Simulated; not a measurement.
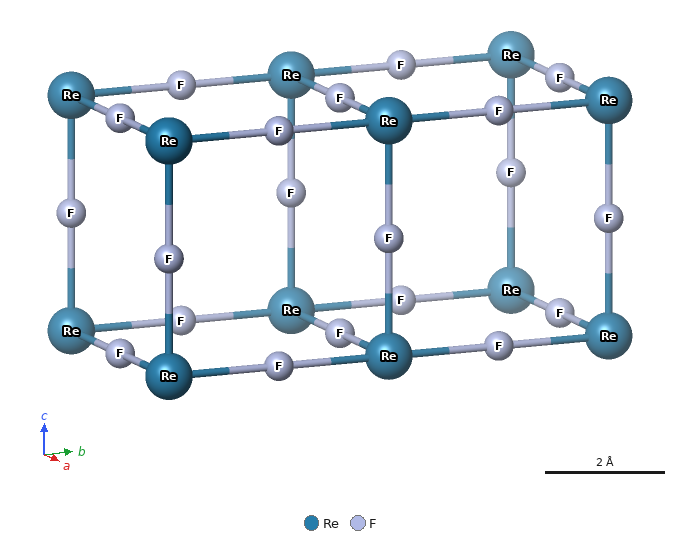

The structure (ball-and-stick view of the cell of the calculation, repeated 1 × 2 × 1, seen slightly off an axis). An atom can appear more than once, as a periodic image. Near neighbours in the periodic cell (some may lie outside the picture): Re has 6 F at 2.04 Å; F has 2 Re at 2.04 Å.

## Single-point calculation, with input and output: ReF3

ReF3 (Pm-3m, 4 atoms in the cell), computed with DFT, PBE, plane waves, PAW.

The structure was built on a prototype by a generator; it need not be a known phase. The run did not end well.

## Input file
```yaml
crystal:
  lattice:
    - [4.0727436752, 0.0, 0.0]
    - [0.0, 4.0727436752, 0.0]
    - [0.0, 0.0, 4.0727436752]
  atoms:
    - { symbol: Re, position: [0.0, 0.0, 0.0], spin: 2.0 }
    - { symbol: F, position: [0.5, 0.0, 0.0] }
    - { symbol: F, position: [0.0, 0.0, 0.5] }
    - { symbol: F, position: [0.0, 0.5, 0.0] }
basis:
  ecutwfc: 420
  ecutrho_ratio: 4
kpoints:
  mp_grid: { grid: [10, 10, 10] }
hamiltonian:
  xc: pbe
scf:
  occupations: { method: gaussian, width: 0.05 }
  mixing: { algorithm: anderson, beta: 1.0, ndim: 1, preconditioner: none }
  max_iter: 80
output:
  forces: true
  stress: true
magnetization:
  spin_polarized: true
```

Hardware: 2 threads of Arm Neoverse V2, 24 GiB of memory available, shared host.

Command:
```bash
dft run input.yaml --threads 2 --pin off --max-ram 2662MiB --backend cpu --events-out ev --progress --plain --runs-dir out
```

## Log
```
Engine: dft, aarch64-unknown-linux-gnu
Pseudopotentials: kind: paw
Pseudopotential: Re, paw, valence charge 15, recommended cutoff 420 eV (normal), Re.paw
Pseudopotential: F, paw, valence charge 7, recommended cutoff 420 eV (normal), F.paw
Functional definition: PBE
  parameter kappa = 0.804
  parameter beta = 0.06672455060314922
  exchange = pbe_x(kappa = kappa, mu = beta*pi^2/3)
  correlation = pbe_c(beta = beta)
Crystal: 4 atoms, lattice volume = 67.556 Å³
Basis set: ecut = 420 eV, 1357 PW (Γ), exchange–correlation on 60×60×60 points (8 copies of the dense FFT grid, shifted against one another)
Bands: 23, of which v1, the nominal top of the filled ones, is band 18 counted from 1 (17 counted from 0)
Symmetry: 48 space group operations
Space group: Pm-3m (ITA 221), of the structure as read, at distance tolerance 4.1e-5 Å
Magnetic group: BNS 221.92 (UNI 1594), of the structure as read, at distance tolerance 4.1e-5 Å
k-points: 56 of 1000
Non-local potential: Re, projectors of the file, l = 0: 3, l = 1: 2, l = 2: 2, l = 3: 1
Non-local potential: F, projectors of the file, l = 0: 2, l = 1: 2, l = 2: 1
PAW form: soft (Blöchl's): semilocal exchange-correlation on the pseudo side does not see the compensation charge
PAW one-centre angular grid: Re, 590 points (default); XC on 64 Gauss nodes
PAW one-centre angular grid: F, 110 points (default); XC on 64 Gauss nodes
Initial density: superposition of atomic densities (chi_scale 0.1, normalization cell, long waves kept (reshape's long-wave potential 0.03 eV rms))
Starting moments: Σ|m| = 2 μB on 1 of 4 sites
Initial wavefunctions: pseudopotential atomic-orbital guess
Functional: x = pbe(κ = 0.804, μ = 0.2195149727645171), c = pbe(β = 0.06672455060314922)
SCF iter   1: F=—  HF=-13290.996531 eV  |F-HF|=—  |Δ(HF+E_count)|=         —  Δρ=6.31e-2 (↑6.31e-2 ↓5.23e-2)  dr2=6.70e0  dr2_m=1.38e-1  M=1.920 μB ∫|m|=1.947 μB  β_m=1.00  ethr=3.10e-3  ⟨swp⟩=6.2  Hψ=11537  notcnv=0
Mixer restart at iter 1: flushing history
SCF iter   2: F=—  HF=-13293.386221 eV  |F-HF|=—  |Δ(HF+E_count)|=    2.39e0  Δρ=8.44e-2 (↑8.44e-2 ↓7.40e-2)  dr2=1.33e1  dr2_m=3.61e-2  M=2.056 μB ∫|m|=2.071 μB  β_m=1.00  ethr=3.10e-3  ⟨swp⟩=4.0  Hψ=7901  notcnv=0  defer=59
SCF iter   3: F=—  HF=-13299.825234 eV  |F-HF|=—  |Δ(HF+E_count)|=    6.44e0  Δρ=1.48e-1 (↑1.48e-1 ↓1.47e-1)  dr2=4.13e1  dr2_m=2.86e-2  M=1.750 μB ∫|m|=1.773 μB  β_m=1.00  ethr=3.10e-3  ⟨swp⟩=4.0  Hψ=8338  notcnv=0  defer=73
SCF iter   4: F=—  HF=-13321.075486 eV  |F-HF|=—  |Δ(HF+E_count)|=    2.13e1  Δρ=2.63e-1 (↑2.55e-1 ↓2.63e-1)  dr2=1.14e2  dr2_m=2.37e-1  M=3.135 μB ∫|m|=3.145 μB  β_m=1.00  ethr=3.10e-3  ⟨swp⟩=5.1  Hψ=9155  notcnv=0  defer=83
SCF iter   5: F=—  HF=-13387.568295 eV  |F-HF|=—  |Δ(HF+E_count)|=    6.65e1  Δρ=4.65e-1 (↑4.65e-1 ↓4.65e-1)  dr2=4.07e2  dr2_m=7.86e-1  M=0.920 μB ∫|m|=1.010 μB  β_m=1.00  ethr=3.10e-3  ⟨swp⟩=6.2  Hψ=30167  notcnv=0  defer=15
automatic band count: the SCF goes on with 27 bands, as 23 were too few: the levels above may hold too much charge
SCF iter   6: F=—  HF=-13595.844548 eV  |F-HF|=—  |Δ(HF+E_count)|=    2.08e2  Δρ=6.65e-1 (↑6.65e-1 ↓6.60e-1)  dr2=7.38e2  dr2_m=3.09e-2  M=1.179 μB ∫|m|=1.179 μB  β_m=1.00  ethr=3.10e-3  ⟨swp⟩=9.1  Hψ=18571  notcnv=0  defer=340
SCF iter   7: F=—  HF=-13727.883620 eV  |F-HF|=—  |Δ(HF+E_count)|=    1.32e2  Δρ=8.60e-1 (↑8.57e-1 ↓8.60e-1)  dr2=1.44e3  dr2_m=6.45e-2  M=0.430 μB ∫|m|=0.441 μB  β_m=1.00  ethr=3.10e-3  ⟨swp⟩=12.4  Hψ=25633  notcnv=0  defer=364
SCF iter   8: F=—  HF=-14083.712685 eV  |F-HF|=—  |Δ(HF+E_count)|=    3.56e2  Δρ=9.97e-1 (↑9.97e-1 ↓9.95e-1)  dr2=2.01e3  dr2_m=1.21e-2  M=0.101 μB ∫|m|=0.119 μB  β_m=1.00  ethr=3.10e-3  ⟨swp⟩=11.8  Hψ=27229  notcnv=0  defer=247
SCF iter   9: F=—  HF=-14256.987515 eV  |F-HF|=—  |Δ(HF+E_count)|=    1.73e2  Δρ=1.21e0 (↑1.21e0 ↓1.21e0)  dr2=4.11e3  dr2_m=6.70e-3  M=-0.099 μB ∫|m|=0.119 μB  β_m=1.00  ethr=3.10e-3  ⟨swp⟩=12.9  Hψ=39092  notcnv=0  defer=221
SCF iter  10: F=—  HF=-16522.385070 eV  |F-HF|=—  |Δ(HF+E_count)|=    2.27e3  Δρ=1.37e0 (↑1.37e0 ↓1.37e0)  dr2=6.01e3  dr2_m=6.97e-3  M=0.006 μB ∫|m|=0.011 μB  β_m=1.00  ethr=3.10e-3  ⟨swp⟩=17.6  Hψ=48937  notcnv=2  defer=301
SCF iter  11: F=—  HF=-16208.160671 eV  |F-HF|=—  |Δ(HF+E_count)|=    3.14e2  Δρ=1.58e0 (↑1.57e0 ↓1.58e0)  dr2=8.51e3  dr2_m=3.20e-2  M=-0.215 μB ∫|m|=0.218 μB  β_m=1.00  ethr=3.10e-3  ⟨swp⟩=15.1  Hψ=48133  notcnv=0  defer=395
SCF iter  12: F=—  HF=-18975.473872 eV  |F-HF|=—  |Δ(HF+E_count)|=    2.77e3  Δρ=1.59e0 (↑1.58e0 ↓1.59e0)  dr2=8.55e3  dr2_m=3.20e-2  M=0.013 μB ∫|m|=0.018 μB  β_m=1.00  ethr=3.10e-3  ⟨swp⟩=19.2  Hψ=57775  notcnv=0  defer=367
SCF iter  13: F=—  HF=-16254.122072 eV  |F-HF|=—  |Δ(HF+E_count)|=    2.72e3  Δρ=1.59e0 (↑1.58e0 ↓1.59e0)  dr2=8.55e3  dr2_m=7.62e-3  M=-0.110 μB ∫|m|=0.110 μB  β_m=1.00  ethr=3.10e-3  ⟨swp⟩=16.0  Hψ=52537  notcnv=0  defer=391
SCF iter  14: F=—  HF=-18980.936714 eV  |F-HF|=—  |Δ(HF+E_count)|=    2.73e3  Δρ=1.59e0 (↑1.58e0 ↓1.59e0)  dr2=8.55e3  dr2_m=7.59e-3  M=-0.003 μB ∫|m|=0.006 μB  β_m=1.00  ethr=3.10e-3  ⟨swp⟩=19.4  Hψ=58311  notcnv=0  defer=331
SCF iter  15: F=—  HF=-16254.569239 eV  |F-HF|=—  |Δ(HF+E_count)|=    2.73e3  Δρ=1.59e0 (↑1.58e0 ↓1.59e0)  dr2=8.55e3  dr2_m=4.23e-2  M=-0.239 μB ∫|m|=0.240 μB  β_m=1.00  ethr=3.10e-3  ⟨swp⟩=15.8  Hψ=52332  notcnv=0  defer=432
SCF iter  16: F=—  HF=-18984.496327 eV  |F-HF|=—  |Δ(HF+E_count)|=    2.73e3  Δρ=1.59e0 (↑1.58e0 ↓1.59e0)  dr2=8.55e3  dr2_m=4.25e-2  M=-0.024 μB ∫|m|=0.051 μB  β_m=1.00  ethr=3.10e-3  ⟨swp⟩=18.8  Hψ=57682  notcnv=0  defer=376
SCF iter  17: F=—  HF=-16252.839923 eV  |F-HF|=—  |Δ(HF+E_count)|=    2.73e3  Δρ=1.59e0 (↑1.59e0 ↓1.58e0)  dr2=8.55e3  dr2_m=5.28e-3  M=0.083 μB ∫|m|=0.083 μB  β_m=1.00  ethr=3.10e-3  ⟨swp⟩=16.1  Hψ=52372  notcnv=0  defer=396
SCF iter  18: F=—  HF=-18979.421714 eV  |F-HF|=—  |Δ(HF+E_count)|=    2.73e3  Δρ=1.59e0 (↑1.59e0 ↓1.58e0)  dr2=8.55e3  dr2_m=5.14e-3  M=0.025 μB ∫|m|=0.032 μB  β_m=1.00  ethr=3.10e-3  ⟨swp⟩=19.0  Hψ=58164  notcnv=2  defer=375
SCF iter  19: F=—  HF=-16257.874446 eV  |F-HF|=—  |Δ(HF+E_count)|=    2.72e3  Δρ=1.59e0 (↑1.59e0 ↓1.58e0)  dr2=8.54e3  dr2_m=5.75e-3  M=0.090 μB ∫|m|=0.095 μB  β_m=1.00  ethr=3.10e-3  ⟨swp⟩=15.8  Hψ=52471  notcnv=0  defer=408
SCF iter  20: F=—  HF=-18986.205812 eV  |F-HF|=—  |Δ(HF+E_count)|=    2.73e3  Δρ=1.58e0 (↑1.58e0 ↓1.58e0)  dr2=8.54e3  dr2_m=5.75e-3  M=-0.005 μB ∫|m|=0.030 μB  β_m=1.00  ethr=3.10e-3  ⟨swp⟩=18.8  Hψ=57877  notcnv=0  defer=349
SCF iter  21: F=—  HF=-16259.850054 eV  |F-HF|=—  |Δ(HF+E_count)|=    2.73e3  Δρ=1.58e0 (↑1.58e0 ↓1.58e0)  dr2=8.54e3  dr2_m=3.20e-3  M=-0.068 μB ∫|m|=0.068 μB  β_m=1.00  ethr=3.10e-3  ⟨swp⟩=16.0  Hψ=52011  notcnv=0  defer=459
SCF iter  22: F=—  HF=-18990.934608 eV  |F-HF|=—  |Δ(HF+E_count)|=    2.73e3  Δρ=1.58e0 (↑1.58e0 ↓1.58e0)  dr2=8.54e3  dr2_m=3.17e-3  M=0.019 μB ∫|m|=0.027 μB  β_m=1.00  ethr=3.10e-3  ⟨swp⟩=18.7  Hψ=58097  notcnv=0  defer=371
SCF iter  23: F=—  HF=-16260.000442 eV  |F-HF|=—  |Δ(HF+E_count)|=    2.73e3  Δρ=1.59e0 (↑1.58e0 ↓1.59e0)  dr2=8.54e3  dr2_m=6.72e-2  M=-0.321 μB ∫|m|=0.322 μB  β_m=1.00  ethr=3.10e-3  ⟨swp⟩=15.8  Hψ=51975  notcnv=0  defer=436
SCF iter  24: F=—  HF=-18989.857622 eV  |F-HF|=—  |Δ(HF+E_count)|=    2.73e3  Δρ=1.59e0 (↑1.58e0 ↓1.59e0)  dr2=8.54e3  dr2_m=6.73e-2  M=-0.041 μB ∫|m|=0.044 μB  β_m=1.00  ethr=3.10e-3  ⟨swp⟩=19.1  Hψ=57925  notcnv=1  defer=360
SCF iter  25: F=—  HF=-16263.544640 eV  |F-HF|=—  |Δ(HF+E_count)|=    2.73e3  Δρ=1.59e0 (↑1.58e0 ↓1.59e0)  dr2=8.54e3  dr2_m=1.12e-2  M=-0.129 μB ∫|m|=0.130 μB  β_m=1.00  ethr=3.10e-3  ⟨swp⟩=16.0  Hψ=51919  notcnv=0  defer=430
SCF iter  26: F=—  HF=-18994.234868 eV  |F-HF|=—  |Δ(HF+E_count)|=    2.73e3  Δρ=1.59e0 (↑1.58e0 ↓1.59e0)  dr2=8.54e3  dr2_m=1.12e-2  M=0.004 μB ∫|m|=0.015 μB  β_m=1.00  ethr=3.10e-3  ⟨swp⟩=19.2  Hψ=58136  notcnv=0  defer=388
SCF iter  27: F=—  HF=-16261.464100 eV  |F-HF|=—  |Δ(HF+E_count)|=    2.73e3  Δρ=1.58e0 (↑1.58e0 ↓1.58e0)  dr2=8.54e3  dr2_m=6.70e-3  M=-0.089 μB ∫|m|=0.092 μB  β_m=1.00  ethr=3.10e-3  ⟨swp⟩=15.4  Hψ=51729  notcnv=0  defer=443
```

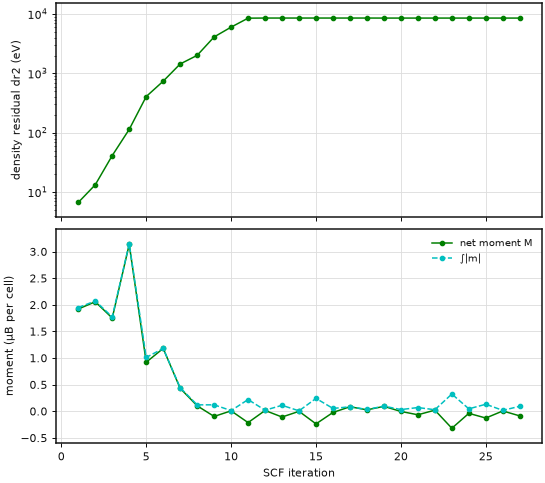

Convergence of the self-consistent field: density residual dr2 and magnetic moment against the SCF iteration. The run ended after 27 iterations. The net moment doesn't settle. Over the last steps it still swings between −0.3 and 0.0 μB per cell.

```
Error: SIGTERM received: cancelled by the caller after 27 completed SCF iterations
```

## What the run reported

| quantity | value |
| --- | --- |
| outcome | stopped at the time limit |
| space group (tolerance 0.01 Å) | Pm-3m (221) |
| wall time | 61 s (CPU time 2 min) |
| peak memory | 0.39 GiB |

## What went wrong

This input holds a deliberate fault: mixing far too strong (`scf.mixing`). Undamped mixing lets the charge slosh. The run was cut off by its time limit, so the output is incomplete. The program warns: cancelled by the caller after 27 completed SCF iterations.
